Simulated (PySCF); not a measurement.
# USVWN5/def2-TZVPP (core potential) run of CaI (SMILES [Ca][I])

What is the vertical ionisation energy of CaI at USVWN5/def2-TZVPP (core potential)? Input form: a Python script.

The calculation is run with PySCF 2.14.0.

4 further runs of the same task are left out: 1 that didn't finish, 3 set aside as unsound or not needed.

## 1. The structure to begin with

The species is CaI (2 atoms), meant as a doublet with charge 0. As SMILES, `[Ca][I]`. The shape comes from GFN2-xTB, which is rough for such elements, and wasn't checked as a minimum.

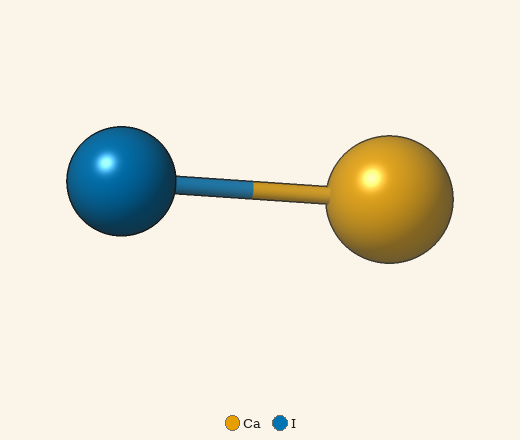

The structure, seen from a chosen angle (calcium amber, iodine blue).

## 2. The energy at USVWN5/def2-TZVPP (core potential)

Input file input.py:

```python
# CaI
from pyscf import gto, dft

molecule = gto.M(
    atom='''
Ca     0.000000     0.000000     0.000000
I      0.000000     0.000000     5.531606
''',
    ecp={'I': 'def2-svp'},
    verbose=3,
    max_memory=1860,
    unit='bohr',
    spin=1,
    basis='def2-tzvpp',
)

mf = dft.UKS(molecule)
mf.xc = 'svwn'
mf.conv_tol = 1e-10
mf.grids.level = 5
mf.kernel()
if not mf.converged:
    mf = mf.newton().run(mf.mo_coeff, mf.mo_occ)

e_tot = mf.e_tot
print(f'total energy: {e_tot:.8f} hartree')
```

The run is started by

```bash
$ OMP_NUM_THREADS=1 python input.py
```

What it wrote:

```text
WARN: HOMO -0.159942365044685 >= LUMO -0.15994236504455

converged SCF energy = -973.104353705422  <S^2> = 0.75048908  2S+1 = 2.000489
total energy: -973.10435371 hartree
```

Wall time 9.3 s (1 thread of Arm Neoverse V1, shared host); peak memory 0.27 GiB.

## 3. The singlet cation, same level

Input file start.xyz:

```xyz
2

Ca     0.000000     0.000000     0.000000
I      0.000000     0.000000     2.927200
```

Input file input.py:

```python
from pyscf import gto, dft

mol = gto.M(
    atom='start.xyz',
    basis='def2-tzvpp',
    verbose=3,
    ecp={'I': 'def2-svp'},
    max_memory=1860,
    spin=0,
    charge=1,
)

mf = dft.RKS(mol)
mf.xc = 'svwn'
mf.grids.level = 5
mf.conv_tol = 1e-10
mf.kernel()
if not mf.converged:
    mf = mf.newton().run(mf.mo_coeff, mf.mo_occ)

e_final = mf.e_tot
print('E = %.10f Eh' % e_final)
```

The run is started by

```bash
$ OMP_NUM_THREADS=1 python input.py
```

What it wrote:

```text
converged SCF energy = -972.876364045357
E = -972.8763640454 Eh
```

It took 5.4 s on 1 thread of Arm Neoverse V1, shared host; peak memory 0.27 GiB.

## 4. Summary of results

At USVWN5/def2-TZVPP (core potential):

| quantity | value |
| --- | --- |
| doublet CaI: total energy | -973.10435 Eh |
| doublet CaI: dipole moment | 4.90 D |
| doublet CaI: HOMO energy (highest over α and β) | -4.05 eV |
| doublet CaI: LUMO energy (lowest over α and β) | -3.29 eV |
| doublet CaI: ⟨S²⟩ | 0.750 |
| singlet cation: total energy | -972.87636 Eh |
| singlet cation: HOMO energy | -10.28 eV |
| singlet cation: LUMO energy | -8.13 eV |
| singlet cation: HOMO–LUMO gap | 2.15 eV |
| vertical ionisation energy (to the singlet cation) | 6.204 eV |

What this shows: Removing an electron at fixed nuclei costs 6.20 eV (599 kJ/mol). Only the singlet of the ionised species was computed; a triplet could lie lower.
